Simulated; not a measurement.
# SbPd: single-point calculation

System: SbPd (Fm-3m, 2 atoms in the cell).
Method: DFT, PBEsol, plane waves, PAW, no spin polarisation.

The structure was built on a prototype by a generator; it need not be a known phase. Figures and captions count atoms from 1; the log counts them from 0 in places.

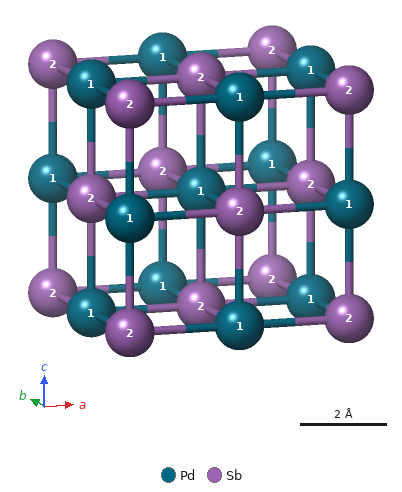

The structure as given in the input (ball-and-stick view of the cell 4 times as large as that of the calculation, set on its symmetry axes, seen slightly off an axis; atoms are numbered from 1 in the order of the input). Near neighbours in the crystal (not all of them lie inside the picture): Pd has 6 Sb at 2.73 Å; Sb has 6 Pd at 2.73 Å.

## Input
```yaml
crystal:
  lattice:
    - [0.0, 2.7315458328, 2.7315458328]
    - [2.7315458328, 0.0, 2.7315458328]
    - [2.7315458328, 2.7315458328, 0.0]
  atoms:
    - { symbol: Pd, position: [0.5, 0.5, 0.5] }
    - { symbol: Sb, position: [0.0, 0.0, 0.0] }
basis:
  ecutwfc: "700 eV"
  ecutrho_ratio: 4
kpoints:
  mp_grid: { grid: [10, 10, 10], shift: [0.5, 0.5, 0.5] }
hamiltonian:
  xc: pbesol
scf:
  occupations: { method: cold, width: 0.05 }
output:
  forces: true
  stress: true
  write_density: true
  write_potential: true
  elf: true
  volumetric_format: npy
```

Hardware: 4 threads of Arm Neoverse N1, 54 GiB of memory available, shared host.

Run as:
```bash
dft run input.yaml --threads 4 --pin off --max-ram 4096MiB --backend cpu --events-out ev --progress --plain --runs-dir out
```

## Output
```
Warning: crystal.symmetry: narrowed to the stabiliser of the k-point mesh — unitary ops 48 → 12; excluded 36 operations that carry a point of the 10×10×10 mesh (shift [0.5, 0.5, 0.5]) off the mesh (the run samples exactly the mesh kpoints.mp_grid names, as under crystal.symmetry.detect: false, and its converged state has the mesh's symmetry, not the crystal's; ε∞, the Born charges and the force constants of a linear response (`dielectric:` by the response, `phonons.method: dfpt`) are averaged over those of the crystal's operations that the state keeps within a tolerance, where `mesh_tensors`, `unaveraged_element` or `gamma_mean_max_change_ev_ang2` stands beside them; a row that `dielectric.field_direction` solves alone is averaged likewise, with nothing beside; a Γ-centred mesh of equal divisions is mapped onto itself by every operation and keeps the whole group, as does a half-shifted one under kpoints.further_shifts: images)
Engine: dft, aarch64-unknown-linux-gnu
Pseudopotentials: kind: paw
Pseudopotential: Pd, paw, valence charge 18, recommended cutoff 420 eV (normal), Pd.paw
Pseudopotential: Sb, paw, valence charge 15, recommended cutoff 420 eV (normal), Sb.paw
Functional definition: PBEsol
  exchange = pbesol_x
  correlation = pbesol_c
Crystal: 2 atoms, lattice volume = 40.762 Å³
Basis set: ecut = 700 eV, 1687 PW (Γ), exchange–correlation on 72×72×72 points (8 copies of the dense FFT grid, shifted against one another)
Bands: 21, of which v1, the nominal top of the filled ones, is band 17 counted from 1 (16 counted from 0)
Symmetry: 12 space group operations
k-points: 110 of 1000
Non-local potential: Pd, projectors of the file, l = 0: 2, l = 1: 2, l = 2: 2, l = 3: 1
Non-local potential: Sb, projectors of the file, l = 0: 2, l = 1: 2, l = 2: 2, l = 3: 2
PAW form: soft (Blöchl's): semilocal exchange-correlation on the pseudo side does not see the compensation charge
PAW frozen core: Pd, regenerated for the run's functional, and the local potential with it (the file was generated under x = pbe(κ = 0.804, μ = 0.2195149727645171), c = pbe(β = 0.06672455060314922))
PAW frozen core: Sb, regenerated for the run's functional, and the local potential with it (the file was generated under x = pbe(κ = 0.804, μ = 0.2195149727645171), c = pbe(β = 0.06672455060314922))
PAW one-centre angular grid: Pd, 590 points (default); XC on 64 Gauss nodes
PAW one-centre angular grid: Sb, 590 points (default); XC on 64 Gauss nodes
Initial density: superposition of atomic densities (neutral atoms: chi_scale 0, normalization atom), corrected by the library's trained network
Initial wavefunctions: pseudopotential atomic-orbital guess
Functional: x = pbesol(κ = 0.804, μ = 0.12345679012345678), c = pbesol(β = 0.046)
SCF iter   1: F=—  HF=-13315.231904 eV  |F-HF|=—  |Δ(HF+E_count)|=         —  Δρ=8.14e-3  dr2=2.84e-2  ethr=1.77e-3  ⟨swp⟩=5.9  Hψ=11159  notcnv=0
preconditioner: auto → Kerker (q_TF=auto, 2.634 Å⁻¹)  [metal: Δε(μ)=0.051 eV  Ē_g=19.354 eV  σ=0.050 eV  W_gap=0.44  n_scr=14 (ndim 8)  ℏωp=29.1 eV  f_vac=0.000  D(μ)=1.34/eV (n_scr^D=14)]
SCF iter   2: F=—  HF=-13315.226217 eV  |F-HF|=—  |Δ(HF+E_count)|=   5.69e-3  S|Δr|=    0.00e0  Δρ=1.84e-3  dr2=4.98e-4  ethr=8.61e-5  ⟨swp⟩=2.1  Hψ=4420  notcnv=0  defer=67
SCF iter   3: F=—  HF=-13315.226126 eV  |F-HF|=—  |Δ(HF+E_count)|=   9.10e-5  S|Δr|=    0.00e0  Δρ=8.97e-4  dr2=1.22e-4  ethr=1.51e-6  ⟨swp⟩=2.8  Hψ=4149  notcnv=0  defer=67
SCF iter   4: F=—  HF=-13315.226113 eV  |F-HF|=—  |Δ(HF+E_count)|=   1.29e-5  S|Δr|=    0.00e0  Δρ=2.80e-4  dr2=1.53e-5  ethr=3.69e-7  ⟨swp⟩=2.0  Hψ=3750  notcnv=0  defer=67
SCF iter   5: F=—  HF=-13315.226110 eV  |F-HF|=—  |Δ(HF+E_count)|=   2.65e-6  S|Δr|=    0.00e0  Δρ=4.27e-5  dr2=8.00e-7  ethr=4.63e-8  ⟨swp⟩=2.7  Hψ=4215  notcnv=0  defer=67
SCF iter   6: F=-13315.226110 eV  HF=-13315.226110 eV  |F-HF|=2.15e-8  |Δ(HF+E_count)|=   1.26e-7  S|Δr|=    0.00e0  Δρ=7.82e-6  dr2=4.02e-8  ethr=3.03e-10  ⟨swp⟩=11.7  Hψ=16952  notcnv=0
SCF 1 converged in 6 iterations: F = -13315.226110 eV  dr2 = 4.02e-8
  greatest PAW one-centre occupation: 0.999 electrons in one spin orbital (limit 2), on the Pd atom at site 0 (counted from 0), in its partial waves of l = 0
```

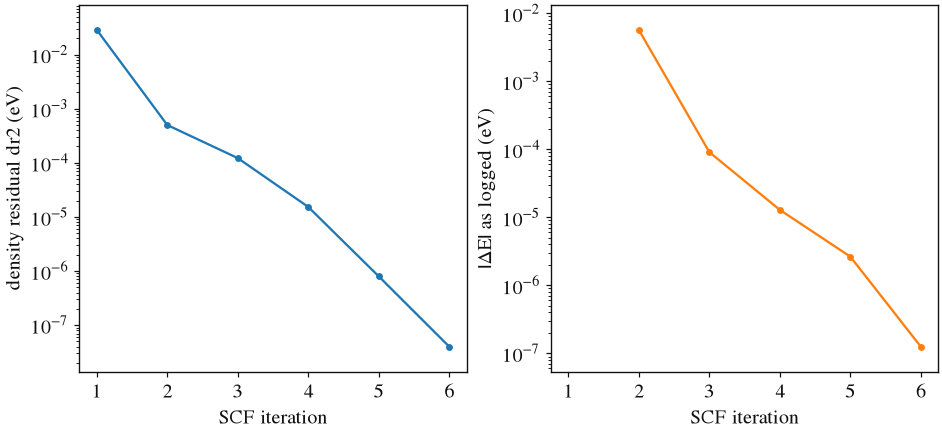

Convergence of the self-consistent field: density residual dr2 and size of the energy change against the SCF iteration. The residual falls at every step.

```
SCF converged after 6 iterations
Stability not checked: this state was not tested for a lower state beside it, because cold or Methfessel-Paxton smearing, or corrected tetrahedra, fill the levels in a way that the test cannot read (fill_not_monotonic; see scf.lower_state_search)
Free energy (F): -13315.226110 eV
Harris-Foulkes:  -13315.226110 eV  (|F-HF|=2.15e-8)
Internal energy: -13315.225780 eV  (E = F + TS)
E sigma→0 (E₀):  -13315.226000 eV
Entropy (-TS):   -0.000330 eV (-0.165 meV/atom)
Fermi energy:    14.757076 eV
Step filling:    the computed levels leave a gap of 0.0024 eV = 0.0 smearing widths at the electron count; against every level under it full and every level over it empty, smearing changes F+E_penalty+E_count by -0.140 meV and its σ→0 estimate by -0.030 meV
--- Per-component energies (eV) ---
  E_band       = -333.667272
  E_kinetic    = 724.455709
  E_local      = -3572.539242  (includes V_loc(G=0)·N_el)
  E_nonlocal   = 584.564253
  E_hartree    = 1533.238634
  E_xc         = -306.134337
  E_vxc        = -309.134142  (∫ρ·V_xc dr)
  E_paw        = -8186.639300  (= ΣΔE_a)
  E_vpaw       = -827.499244  (= ΣTr[D̂ρ^β])
  E_aug_tail   = 0.000017  (compensation charges beyond the density's cutoff)
  E_ewald      = -4092.805895
  E_core_change = 0.634381  (= ΣΔE_core)
  E_smearing   = -0.000330  (= −TS)
  E_closure    = -0.000000  (closes the sum)
  Σ components = -13315.226110   (vs F -13315.226110, Δ=0.00e0)
--- Forces (eV/Å), atoms counted from 1 ---
  atom   1  Pd     0.00000000     0.00000000     0.00000000
  atom   2  Sb    -0.00000000    -0.00000000    -0.00000000
  max |Σ_I F_I| component: 6.57e-29 eV/Å
--- Stress (GPa, compression-positive) ---
        0.041287      -0.245625      -0.245625
       -0.245625       0.041287      -0.245625
       -0.245625      -0.245625       0.041287
  P = ⅓ Tr σ = 0.0413 GPa (0.413 kbar)
--- Band table (eV; the first three rows and the last of 110) ---
  k-point 0: bands = ["-69.7746", "-35.5555", "-35.5444", "-35.5444", "-14.2281", "-14.2281", "-14.2035", "-14.2035", "-14.2029", "2.9472", "11.5014", "11.5149", "11.5149", "11.5479", "11.5479", "16.1602", "16.4532", "16.4532", "21.2736", "22.8238", "24.8956"]
  k-point 1: bands = ["-69.7746", "-35.5559", "-35.5451", "-35.5446", "-14.2270", "-14.2263", "-14.2029", "-14.2023", "-14.2008", "3.1390", "11.2720", "11.3310", "11.3898", "11.5880", "11.6327", "15.3799", "16.3458", "16.9753", "21.9390", "22.6071", "24.1410"]
  k-point 2: bands = ["-69.7745", "-35.5568", "-35.5468", "-35.5451", "-14.2246", "-14.2233", "-14.2015", "-14.1990", "-14.1968", "3.6040", "10.8418", "10.8962", "11.0662", "11.7189", "11.7824", "14.0754", "16.7595", "17.7307", "21.1720", "23.0700", "23.1016"]
  k-point 109: bands = ["-69.7743", "-35.5627", "-35.5466", "-35.5463", "-14.2204", "-14.2184", "-14.1966", "-14.1895", "-14.1885", "5.3454", "8.6340", "10.3414", "10.3477", "12.0986", "12.1078", "12.8061", "17.2738", "18.2464", "19.8371", "21.5039", "21.7018"]
```

## File v_z.tsv
```
# z_ang	v_es[eV]	v_tot[eV]
# format = dft-planar-average/11
# xc	pbesol
# density_cutoff_ev	2800
# datasets	Pd=:simpson_from_first_knot:soft:shift=-946360	Sb=:simpson_from_first_knot:soft:shift=-1269804
# lattice	0.000000000	2.731545833	2.731545833
# lattice	2.731545833	0.000000000	2.731545833
# lattice	2.731545833	2.731545833	0.000000000
# sites	2
# site	46	2.731545833	2.731545833	2.731545833
# site	51	0.000000000	0.000000000	0.000000000
0.000000	8.360421e0	-3.334255e0
0.107305	8.394473e0	-3.278477e0
0.214611	8.496297e0	-3.111651e0
0.321916	8.662968e0	-2.839848e0
0.429221	8.890897e0	-2.476462e0
0.536526	9.170037e0	-2.050320e0
0.643832	9.479672e0	-1.609419e0
0.751137	9.759862e0	-1.241757e0
0.858442	9.921761e0	-1.055728e0
0.965747	9.923085e0	-1.099298e0
1.073053	9.772493e0	-1.352679e0
1.180358	9.484148e0	-1.780543e0
1.287663	9.055569e0	-2.367712e0
1.394968	8.490984e0	-3.096973e0
1.502274	7.835649e0	-3.908483e0
1.609579	7.179602e0	-4.698527e0
1.716884	6.623010e0	-5.357550e0
1.824189	6.249555e0	-5.795041e0
1.931495	6.117936e0	-5.948319e0
2.038800	6.249555e0	-5.795041e0
2.146105	6.623010e0	-5.357550e0
2.253410	7.179602e0	-4.698527e0
2.360716	7.835649e0	-3.908483e0
2.468021	8.490984e0	-3.096973e0
2.575326	9.055569e0	-2.367712e0
2.682631	9.484148e0	-1.780543e0
2.789937	9.772493e0	-1.352679e0
2.897242	9.923085e0	-1.099298e0
3.004547	9.921761e0	-1.055728e0
3.111852	9.759862e0	-1.241757e0
3.219158	9.479672e0	-1.609419e0
3.326463	9.170037e0	-2.050320e0
3.433768	8.890897e0	-2.476462e0
3.541073	8.662968e0	-2.839848e0
3.648379	8.496297e0	-3.111651e0
3.755684	8.394473e0	-3.278477e0
```

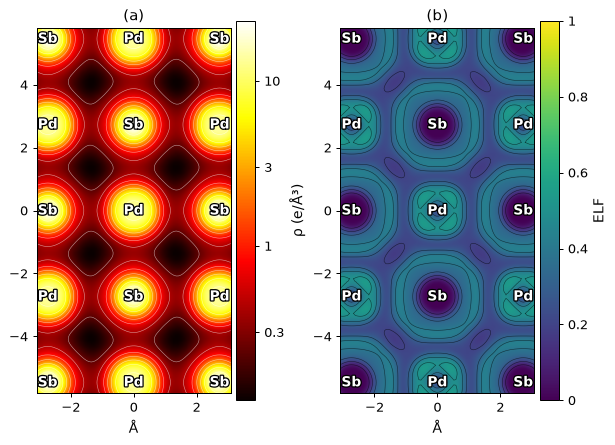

(a) valence pseudo-density; (b) ELF on the (010) plane of the conventional cell. The section cuts through Pd and Sb sites. Sb–Pd (2.73 Å): ρ at the midpoint is about 0.36 e/Å³; the ELF is about 0.40 at the midpoint. Away from the nuclei the density in this plane falls to 0.12 e/Å³ at its lowest. The strong features right at Pd lie inside the PAW spheres (semicore, d or f shells) and say nothing about bonding. The fields are those of the smooth PAW valence density.

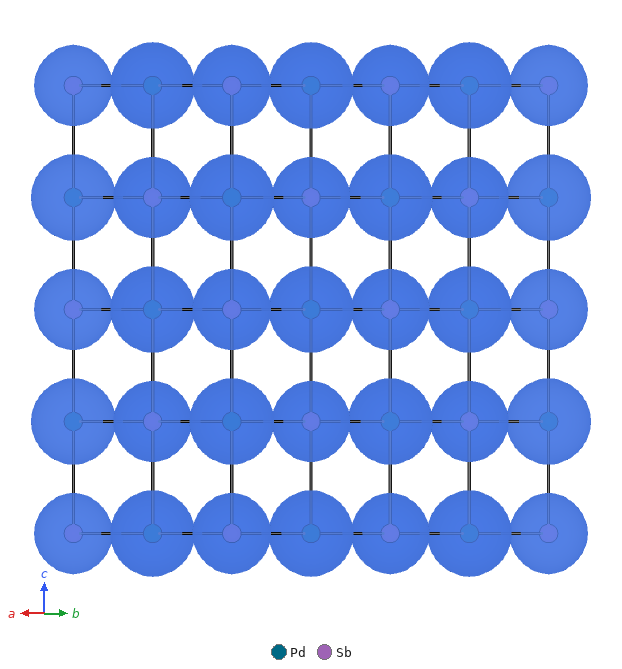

Isosurface of the valence pseudo-density at 0.6 e/Å³ (blue), seen along [110]. Sticks mark near contacts. The outline is the cell set on symmetry axes. At this value the density breaks into separate islands; it holds about 80 % of the electrons treated as valence (semicore included). It is pinched off along the Sb–Pd (2.73 Å) contacts. On the grid the lowest density along these lines, outside the cores, is 0.36 e/Å³ (Sb–Pd, 2.73 Å).

## Summary

```tsv
quantity	value
outcome	converged
space group (tolerance 0.01 Å)	Fm-3m (225)
electrons treated	33
free energy	−13315.2261 eV
Fermi energy	14.757 eV
pressure	0.04 GPa
largest force (length of the vector)	under 0.001 eV/Å
wall time	7 s (CPU time 26 s)
peak memory	0.56 GiB
```

Settings chosen away from the usual ones: basis.ecutwfc = "700 eV", kpoints.mp_grid.shift = [0.5, 0.5, 0.5], scf.occupations.method = "cold", scf.occupations.width = 0.05. The program warns: the k-point mesh lowers the symmetry that the run can use.
